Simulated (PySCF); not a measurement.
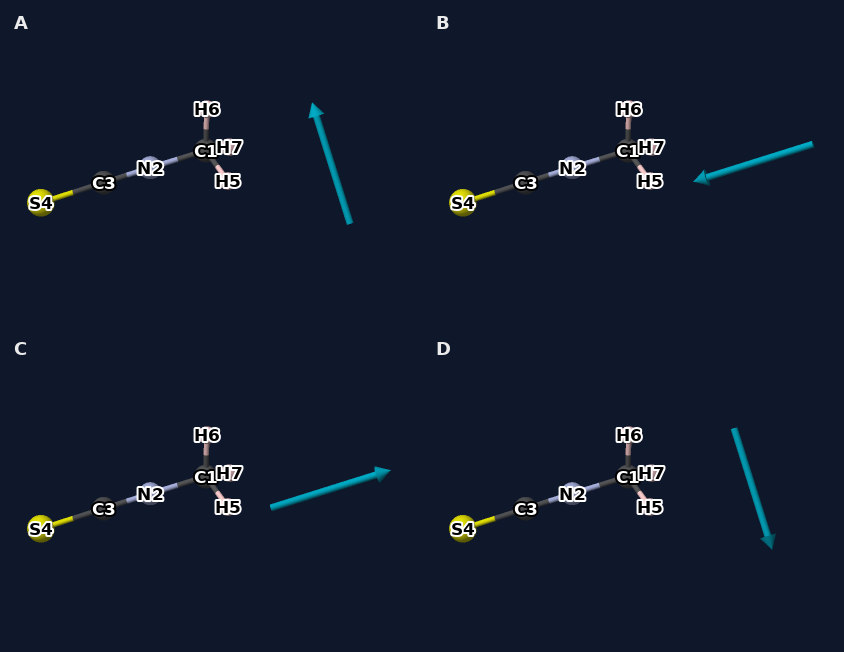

The same molecule four times, each with an arrow. Computed geometry: PBE0-D3(BJ)/def2-SVP optimisation. No frequency run is at hand to confirm it as a minimum. Properties computed with B3LYP/6-31G*, gas phase (PySCF 2.14.0).

> Which arrow points along the dipole moment, from the negative to the positive end?

C. The dipole moment is 4.13 D; it points from the side of S4 to the side of H5, H6, H7 (the outermost atoms at the two ends).

The B3LYP/6-31G* indirect spin-spin coupling run behind this (7 atoms in its input) took 4.7 s of wall time on one thread of Arm Neoverse V1, with a peak memory of 0.45 GiB. The host was shared with other jobs, which can slow a run.
